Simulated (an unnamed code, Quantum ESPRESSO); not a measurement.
# Band offsets of the BAs/BeS(110) superlattice, 5 + 5 layers, a = 4.748 Å, part 4 of 7

Aim: valence and conduction offsets of the BAs/BeS(110) superlattice, 5 + 5 layers, a = 4.748 Å from the line-up of mean potentials.

Quantum ESPRESSO 7.5; plane-wave DFT, LDA, GBRV ultrasoft pseudopotentials; cross-check by the unnamed code with PAW datasets.

So far. Step 3 (Ground state of bulk BAs): The run needed 9 iterations to bring the estimated error under 1e-07 Ry. Step 6 (Planar and running averages of bulk BAs): In a crystal the running mean should be flat; that of average.x keeps a ripple of 0.42 eV. The line-up therefore uses an exact Fourier window on the same potential.

**8. Bands along a path of bulk BeS**

Input file b.bands.in:

```
&control
  prefix = 'b.bands'
  outdir = './out'
  pseudo_dir = './pseudo'
  calculation = 'bands'
/
&system
  ibrav = 0
  nat = 4
  ntyp = 2
  ecutwfc = 40
  ecutrho = 200
  occupations = 'smearing'
  smearing = 'fd'
  degauss = 0.002
  nbnd = 18
/
&electrons
  conv_thr = 1e-07
  mixing_beta = 0.5
  electron_maxstep = 120
/
ATOMIC_SPECIES
  Be  9.0122  be_lda_v1.4.uspp.F.UPF
  S   32.0600  s_lda_v1.4.uspp.F.UPF
CELL_PARAMETERS angstrom
  4.74800000000000 0.00000000000000 0.00000000000000
  0.00000000000000 3.35734299707373 0.00000000000000
  0.00000000000000 0.00000000000000 3.35734299707373
ATOMIC_POSITIONS crystal
  Be  0.000000000000 0.000000000000 0.000000000000
  S   0.250000000000 0.500000000000 0.000000000000
  Be  0.500000000000 0.500000000000 0.500000000000
  S   0.750000000000 0.000000000000 0.500000000000
K_POINTS crystal_b
6
  0.0000000000 0.0000000000 0.0000000000 20
  1.0000000000 0.0000000000 0.0000000000 1
  0.0000000000 0.0000000000 0.0000000000 20
  0.5000000000 0.0000000000 0.5000000000 1
  0.0000000000 0.0000000000 0.0000000000 20
  0.0000000000 0.5000000000 0.5000000000 1
```

Run with:

```console
$ cp -r out/b.save out/b.bands.save
$ cp out/b.xml out/b.bands.xml
$ OMP_NUM_THREADS=1 mpirun -n 4 pw.x -nk 4 -in b.bands.in > b.bands.out
```

The program printed:

```text
[banner, memory and clock lines left out]
Program PWSCF v.7.5 starts

          URL

     Atomic positions and unit cell read from directory:
     ./out/b.bands.save/

     Found identity + ( -0.5000 -0.5000 -0.5000) symmetry
     This is a supercell, fractional translations are disabled
     Message from routine setup:
     using ibrav=0 with symmetry is DISCOURAGED, use correct ibrav instead

     G-vector sticks info

     bravais-lattice index     =            0
     lattice parameter (alat)  =       8.9724  a.u.
     unit-cell volume          =     361.1592 (a.u.)^3
     number of atoms/cell      =            4
     number of atomic types    =            2
     number of electrons       =        20.00
     number of Kohn-Sham states=           18
     kinetic-energy cutoff     =      40.0000  Ry
     charge density cutoff     =     200.0000  Ry
     Exchange-correlation=  SLA  PZ   NOGX NOGC
                           (   1   1   0   0   0   0   0)

     celldm(1)=   8.972420  celldm(2)=   0.000000  celldm(3)=   0.000000
     celldm(4)=   0.000000  celldm(5)=   0.000000  celldm(6)=   0.000000

     crystal axes: (cart. coord. in units of alat)
               a(1) = (   1.000000   0.000000   0.000000 )
               a(2) = (   0.000000   0.707107   0.000000 )
               a(3) = (   0.000000   0.000000   0.707107 )

     reciprocal axes: (cart. coord. in units 2 pi/alat)
               b(1) = (  1.000000  0.000000  0.000000 )
               b(2) = (  0.000000  1.414214  0.000000 )
               b(3) = (  0.000000  0.000000  1.414214 )

     PseudoPot. # 1 for Be read from file:
     ./pseudo/be_lda_v1.4.uspp.F.UPF
     Pseudo is Ultrasoft, Zval =  4.0
     Generated by new atomic code, or converted to UPF format
     Using radial grid of  769 points,  6 beta functions with:
                l(1) =   0
                l(2) =   0
                l(3) =   0
                l(4) =   1
                l(5) =   1
                l(6) =   2
     Q(r) pseudized with 10 coefficients,  rinner =    1.000   1.000   1.000
                                                       1.000   1.000

     PseudoPot. # 2 for S  read from file:
     ./pseudo/s_lda_v1.4.uspp.F.UPF
     Pseudo is Ultrasoft + core correction, Zval =  6.0
     Generated by new atomic code, or converted to UPF format
     Using radial grid of  907 points,  6 beta functions with:
                l(1) =   0
                l(2) =   0
                l(3) =   1
                l(4) =   1
                l(5) =   2
                l(6) =   2
     Q(r) pseudized with  8 coefficients,  rinner =    1.300   1.300   1.300
                                                       1.300   1.300

     atomic species   valence    mass     pseudopotential
     Be                4.00     9.01220     Be( 1.00)
     S                 6.00    32.06000     S ( 1.00)

      8 Sym. Ops. (no inversion) found

   Cartesian axes

     site n.     atom                  positions (alat units)
         1        Be     tau(   1) = (   0.0000000   0.0000000   0.0000000  )
         2        S      tau(   2) = (   0.2500000   0.3535534   0.0000000  )
         3        Be     tau(   3) = (   0.5000000   0.3535534   0.3535534  )
         4        S      tau(   4) = (   0.7500000   0.0000000   0.3535534  )

     number of k points=    63  Fermi-Dirac smearing, width (Ry)=  0.0020
                       cart. coord. in units 2pi/alat
        k(    1) = (   0.0000000   0.0000000   0.0000000), wk =   0.0317460
        k(    2) = (   0.0500000   0.0000000   0.0000000), wk =   0.0317460
        k(    3) = (   0.1000000   0.0000000   0.0000000), wk =   0.0317460
        k(    4) = (   0.1500000   0.0000000   0.0000000), wk =   0.0317460
        k(    5) = (   0.2000000   0.0000000   0.0000000), wk =   0.0317460
        k(    6) = (   0.2500000   0.0000000   0.0000000), wk =   0.0317460
        k(    7) = (   0.3000000   0.0000000   0.0000000), wk =   0.0317460
        k(    8) = (   0.3500000   0.0000000   0.0000000), wk =   0.0317460
        k(    9) = (   0.4000000   0.0000000   0.0000000), wk =   0.0317460
        k(   10) = (   0.4500000   0.0000000   0.0000000), wk =   0.0317460
        k(   11) = (   0.5000000   0.0000000   0.0000000), wk =   0.0317460
        k(   12) = (   0.5500000   0.0000000   0.0000000), wk =   0.0317460
        k(   13) = (   0.6000000   0.0000000   0.0000000), wk =   0.0317460
        k(   14) = (   0.6500000   0.0000000   0.0000000), wk =   0.0317460
        k(   15) = (   0.7000000   0.0000000   0.0000000), wk =   0.0317460
        k(   16) = (   0.7500000   0.0000000   0.0000000), wk =   0.0317460
        k(   17) = (   0.8000000   0.0000000   0.0000000), wk =   0.0317460
        k(   18) = (   0.8500000   0.0000000   0.0000000), wk =   0.0317460
        k(   19) = (   0.9000000   0.0000000   0.0000000), wk =   0.0317460
        k(   20) = (   0.9500000   0.0000000   0.0000000), wk =   0.0317460
        k(   21) = (   1.0000000   0.0000000   0.0000000), wk =   0.0317460
        k(   22) = (   0.0000000   0.0000000   0.0000000), wk =   0.0317460
        k(   23) = (   0.0250000   0.0000000   0.0353553), wk =   0.0317460
        k(   24) = (   0.0500000   0.0000000   0.0707107), wk =   0.0317460
        k(   25) = (   0.0750000   0.0000000   0.1060660), wk =   0.0317460
        k(   26) = (   0.1000000   0.0000000   0.1414214), wk =   0.0317460
        k(   27) = (   0.1250000   0.0000000   0.1767767), wk =   0.0317460
        k(   28) = (   0.1500000   0.0000000   0.2121320), wk =   0.0317460
        k(   29) = (   0.1750000   0.0000000   0.2474874), wk =   0.0317460
        k(   30) = (   0.2000000   0.0000000   0.2828427), wk =   0.0317460
        k(   31) = (   0.2250000   0.0000000   0.3181981), wk =   0.0317460
        k(   32) = (   0.2500000   0.0000000   0.3535534), wk =   0.0317460
        k(   33) = (   0.2750000   0.0000000   0.3889087), wk =   0.0317460
        k(   34) = (   0.3000000   0.0000000   0.4242641), wk =   0.0317460
        k(   35) = (   0.3250000   0.0000000   0.4596194), wk =   0.0317460
        k(   36) = (   0.3500000   0.0000000   0.4949747), wk =   0.0317460
        k(   37) = (   0.3750000   0.0000000   0.5303301), wk =   0.0317460
        k(   38) = (   0.4000000   0.0000000   0.5656854), wk =   0.0317460
        k(   39) = (   0.4250000   0.0000000   0.6010408), wk =   0.0317460
        k(   40) = (   0.4500000   0.0000000   0.6363961), wk =   0.0317460
        k(   41) = (   0.4750000   0.0000000   0.6717514), wk =   0.0317460
        k(   42) = (   0.5000000   0.0000000   0.7071068), wk =   0.0317460
        k(   43) = (   0.0000000   0.0000000   0.0000000), wk =   0.0317460
[...]
5.7013   5.7013   9.9671  11.6634  12.2381  12.2381  12.3242  14.4193
    16.8052  16.9872

          k = 0.2000 0.0000 0.2828 (  1545 PWs)   bands (ev):

   -90.9638 -90.9637  -7.5291  -5.8500   1.0449   2.6199   3.4481   3.6839
     5.6109   5.6109  10.1784  11.6690  12.3604  12.3604  12.7888  14.8524
    16.3039  16.4729

          k = 0.2250 0.0000 0.3182 (  1552 PWs)   bands (ev):

   -90.9639 -90.9637  -7.4091  -5.8985   0.9486   2.7452   2.9898   3.8038
     5.5208   5.5208  10.3891  11.6732  12.4632  12.4632  13.2897  15.2694
    15.8067  15.9643

          k = 0.2500 0.0000 0.3536 (  1546 PWs)   bands (ev):

   -90.9639 -90.9637  -7.2796  -5.9460   0.8159   2.5408   2.9327   3.9326
     5.4333   5.4333  10.6010  11.6763  12.5405  12.5405  13.7941  15.3217
    15.4932  15.6601

          k = 0.2750 0.0000 0.3889 (  1549 PWs)   bands (ev):

   -90.9639 -90.9638  -7.1427  -5.9913   0.6665   2.1068   3.1619   4.0679
     5.3501   5.3501  10.8145  11.6782  12.5900  12.5900  14.1768  14.8555
    15.1811  16.0159

          k = 0.3000 0.0000 0.4243 (  1548 PWs)   bands (ev):

   -90.9639 -90.9637  -7.0007  -6.0336   0.5142   1.6935   3.4166   4.2070
     5.2727   5.2727  11.0288  11.6790  12.6131  12.6131  14.1014  14.4144
    15.3585  16.3296

          k = 0.3250 0.0000 0.4596 (  1541 PWs)   bands (ev):

   -90.9638 -90.9637  -6.8570  -6.0722   0.3683   1.3062   3.6842   4.3466
     5.2023   5.2023  11.2408  11.6788  12.6143  12.6143  13.7357  14.0039
    15.8469  16.5964

          k = 0.3500 0.0000 0.4950 (  1541 PWs)   bands (ev):

   -90.9638 -90.9637  -6.7154  -6.1064   0.2344   0.9506   3.9536   4.4828
     5.1398   5.1398  11.4446  11.6779  12.5996  12.5996  13.3370  13.6300
    16.3685  16.8146

          k = 0.3750 0.0000 0.5303 (  1542 PWs)   bands (ev):

   -90.9638 -90.9637  -6.5805  -6.1360   0.1164   0.6327   4.2142   4.6112
     5.0859   5.0859  11.6286  11.6764  12.5755  12.5755  12.9697  13.2985
    16.8247  16.9856

          k = 0.4000 0.0000 0.5657 (  1540 PWs)   bands (ev):

   -90.9638 -90.9637  -6.4577  -6.1604   0.0170   0.3589   4.4543   4.7266
     5.0411   5.0411  11.6748  11.7700  12.5478  12.5478  12.6711  13.0155
    17.1140  17.1429

          k = 0.4250 0.0000 0.6010 (  1544 PWs)   bands (ev):

   -90.9639 -90.9637  -6.3531  -6.1796  -0.0620   0.1361   4.6614   4.8239
     5.0060   5.0060  11.6731  11.8254  12.4904  12.5214  12.5214  12.7871
    17.2053  17.2955

          k = 0.4500 0.0000 0.6364 (  1549 PWs)   bands (ev):

   -90.9639 -90.9638  -6.2727  -6.1935  -0.1192  -0.0292   4.8223   4.8980
     4.9806   4.9806  11.6718  11.7769  12.4480  12.5000  12.5000  12.6190
    17.2657  17.3305

          k = 0.4750 0.0000 0.6718 (  1556 PWs)   bands (ev):

   -90.9639 -90.9639  -6.2219  -6.2018  -0.1538  -0.1310   4.9249   4.9444
     4.9653   4.9654  11.6709  11.7020  12.4682  12.4861  12.4861  12.5160
    17.2999  17.3197

          k = 0.5000 0.0000 0.7071 (  1556 PWs)   bands (ev):

   -90.9640 -90.9639  -6.2046  -6.2045  -0.1654  -0.1654   4.9602   4.9602
     4.9602   4.9603  11.6705  11.6706  12.4813  12.4813  12.4813  12.4813
    17.3110  17.3110

          k = 0.0000 0.0000 0.0000 (  1523 PWs)   bands (ev):

   -90.9639 -90.9633  -8.0109  -5.5978   0.7293   3.1965   3.1965   6.0974
     6.0974   6.0974   8.8502  10.8246  11.5827  11.5827  11.5827  12.3057
    18.8214  18.8214

          k = 0.0000 0.0354 0.0354 (  1517 PWs)   bands (ev):

   -90.9638 -90.9633  -8.0004  -5.5961   0.7397   3.1715   3.1721   6.0492
     6.0649   6.0649   8.9113  10.8718  11.5484  11.6303  11.6303  12.3804
    18.6887  18.8351

          k = 0.0000 0.0707 0.0707 (  1513 PWs)   bands (ev):

   -90.9637 -90.9633  -7.9691  -5.5911   0.7708   3.1009   3.1010   5.9097
     5.9711   5.9711   9.0899  11.0112  11.4665  11.7695  11.7695  12.5763
    18.3315  18.8890

          k = 0.0000 0.1061 0.1061 (  1529 PWs)   bands (ev):

   -90.9637 -90.9635  -7.9171  -5.5833   0.8225   2.9890   2.9961   5.6927
     5.8258   5.8258   9.3742  11.2363  11.3626  11.9901  11.9901  12.8469
    17.8436  18.5361

          k = 0.0000 0.1414 0.1414 (  1533 PWs)   bands (ev):

   -90.9637 -90.9636  -7.8449  -5.5734   0.8942   2.8440   2.8718   5.4153
     5.6416   5.6416   9.7482  11.2453  11.5382  12.2794  12.2794  13.1492
    17.3220  18.0250

          k = 0.0000 0.1768 0.1768 (  1547 PWs)   bands (ev):

   -90.9638 -90.9637  -7.7531  -5.5623   0.9854   2.6750   2.7425   5.0943
     5.4312   5.4312  10.1949  11.1166  11.9061  12.6242  12.6242  13.4272
    16.8578  17.3989

          k = 0.0000 0.2121 0.2121 (  1541 PWs)   bands (ev):

   -90.9638 -90.9637  -7.6424  -5.5511   1.0952   2.4907   2.6207   4.7434
     5.2058   5.2058  10.6968  10.9769  12.3283  13.0131  13.0131  13.5958
    16.5543  16.7139

          k = 0.0000 0.2475 0.2475 (  1549 PWs)   bands (ev):

   -90.9639 -90.9637  -7.5140  -5.5410   1.2220   2.2990   2.5163   4.3738
     4.9743   4.9743  10.8268  11.2333  12.7908  13.4367  13.4367  13.5643
    16.0177  16.5113

          k = 0.0000 0.2828 0.2828 (  1545 PWs)   bands (ev):

   -90.9639 -90.9636  -7.3691  -5.5329   1.3634   2.1078   2.4368   3.9936
     4.7438   4.7438  10.6666  11.7718  13.2728  13.3298  13.8874  13.8874
    15.3583  15.9717

          k = 0.0000 0.3182 0.3182 (  1537 PWs)   bands (ev):

   -90.9638 -90.9636  -7.2093  -5.5277   1.5117   1.9282   2.3872   3.6095
     4.5197   4.5197  10.4965  12.2373  12.9794  13.7223  14.3594  14.3594
    14.8179  15.4664

          k = 0.0000 0.3536 0.3536 (  1541 PWs)   bands (ev):

   -90.9638 -90.9636  -7.0369  -5.5259   1.6099   1.8192   2.3703   3.2269
     4.3061   4.3061  10.3163  12.4470  12.5954  13.9521  14.5829  14.8481
    14.8481  15.2176

          k = 0.0000 0.3889 0.3889 (  1537 PWs)   bands (ev):

   -90.9638 -90.9636  -6.8545  -5.5277   1.5117   1.9282   2.3872   2.8504
     4.1063   4.1063  10.1261  12.2255  12.2373  13.7223  14.8179  15.3494
    15.3494  15.4664

          k = 0.0000 0.4243 0.4243 (  1541 PWs)   bands (ev):

   -90.9639 -90.9636  -6.6655  -5.5329   1.3634   2.1078   2.4368   2.4850
     3.9227   3.9227   9.9277  11.7718  11.8940  13.2728  15.3583  15.8600
    15.8600  15.9717

          k = 0.0000 0.4596 0.4596 (  1533 PWs)   bands (ev):

   -90.9637 -90.9636  -6.4738  -5.5410   1.2220   2.1356   2.2990   2.5163
     3.7572   3.7572   9.7254  11.2333  11.6116  12.7908  16.0177  16.3762
    16.3762  16.5433

          k = 0.0000 0.4950 0.4950 (  1533 PWs)   bands (ev):

   -90.9637 -90.9637  -6.2846  -5.5511   1.0952   1.8081   2.4907   2.6207
     3.6113   3.6113   9.5260  10.6968  11.3801  12.3283  16.7139  16.8933
    16.8933  17.1232

          k = 0.0000 0.5303 0.5303 (  1547 PWs)   bands (ev):

   -90.9639 -90.9638  -6.1041  -5.5623   0.9854   1.5092   2.6750   2.7425
     3.4861   3.4861   9.3388  10.1949  11.1964  11.9061  17.3989  17.4048
    17.4048  17.6798

          k = 0.0000 0.5657 0.5657 (  1537 PWs)   bands (ev):

   -90.9638 -90.9637  -5.9394  -5.5734   0.8942   1.2468   2.8440   2.8718
     3.3827   3.3827   9.1727   9.7482  11.0553  11.5382  17.9004  17.9004
    18.0250  18.1830

          k = 0.0000 0.6010 0.6010 (  1533 PWs)   bands (ev):

   -90.9638 -90.9637  -5.7986  -5.5833   0.8225   1.0295   2.9890   2.9961
     3.3016   3.3016   9.0358   9.3742  10.9512  11.2363  18.3619  18.3619
    18.5361  18.6002

          k = 0.0000 0.6364 0.6364 (  1533 PWs)   bands (ev):

   -90.9638 -90.9637  -5.6901  -5.5911   0.7708   0.8659   3.1009   3.1010
     3.2433   3.2433   8.9340   9.0899  10.8799  11.0112  18.7582  18.7582
    18.8890  18.9042

          k = 0.0000 0.6718 0.6718 (  1541 PWs)   bands (ev):

   -90.9639 -90.9637  -5.6213  -5.5961   0.7397   0.7639   3.1715   3.1721
     3.2082   3.2082   8.8713   8.9113  10.8383  10.8718  19.0388  19.0388
    19.0826  19.0840

          k = 0.0000 0.7071 0.7071 (  1548 PWs)   bands (ev):

   -90.9639 -90.9638  -5.5978  -5.5978   0.7293   0.7293   3.1964   3.1965
     3.1965   3.1965   8.8502   8.8502  10.8246  10.8246  19.1427  19.1427
    19.1427  19.1427

     XML data file, pseudopotentials, collected wavefunctions

```

Read from the output:

```
valence top, on the run's zero       : 6.097 eV
conduction bottom, on the run's zero : 8.850 eV
gap by band count                    : 2.753 eV
```

Band numbers count within the set of bands kept for display; the cell holds two formula units, so the X point along 001 folds onto the zone centre. The electronic bands at the labelled points (eV, zero at the Fermi level, which the smearing puts inside the gap; v1 is the highest filled band, c1 the lowest empty one):

```csv
point,v4,v3,v2,v1,c1,c2,c3,c4
L,-3.26,-3.26,-3.26,-3.26,3.45,3.45,4.26,4.26
Γ,-5.03,-2.13,-2.13,-2.13,0.63,2.60,3.36,3.36
X,-5.03,-5.03,-5.03,-5.03,0.63,0.63,2.60,2.60
```

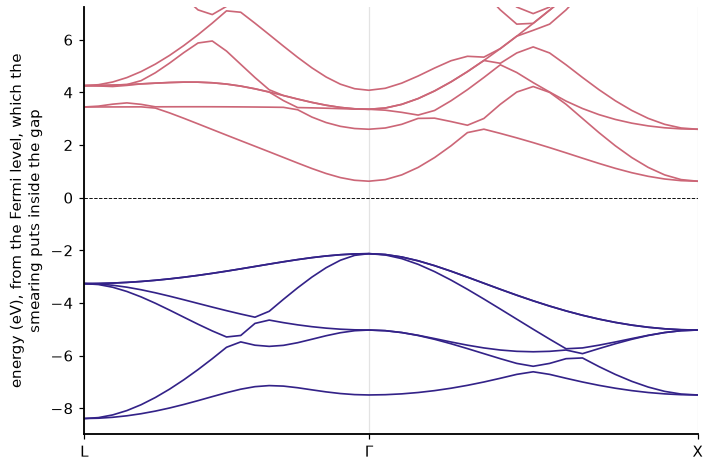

Electronic bands along the path; lines of filled and empty bands in two colours.

**9. Potential by pp.x of bulk BeS**

Input file b.pot.in:

```
&inputpp
  prefix = 'b'
  outdir = './out'
  filplot = 'b.pot.dat'
  plot_num = 11
/
```

Run with:

```console
$ OMP_NUM_THREADS=1 mpirun -n 4 pp.x -in b.pot.in > b.pot.out
```

**10. Macroscopic average of bulk BeS**

Input file b.avg.in:

```
1
b.pot.dat
1.0
40
3
6.3444587709
```

Run with:

```console
$ OMP_NUM_THREADS=1 average.x < b.avg.in > b.avg.out
```

Numbers from this step:

* average.x's running mean over the crystal, on the run's own zero: 2.030 eV
* mean potential by an exact Fourier window over the crystal, on the run's own zero: 2.030 eV

In a crystal the running mean should be flat; that of average.x keeps a ripple of 0.22 eV. The line-up therefore uses an exact Fourier window on the same potential.

(Part 4 of 7 ends here.)

[Logs are printed without paths, hosts, clocks, repeated set-up lines and the standing remarks that a program may print on its own settings, such as how far it seeks lower states.]

[Hosts, paths, dates, database ids (printed as entryN), source tags and the programs' standing remarks are cut or masked in the printed files.]

[Maps of the electrostatic potential energy from the unnamed code leave out the sawtooth potential of an applied field or a dipole correction, so their vacuum need not be flat; planar profiles and work functions include it.]
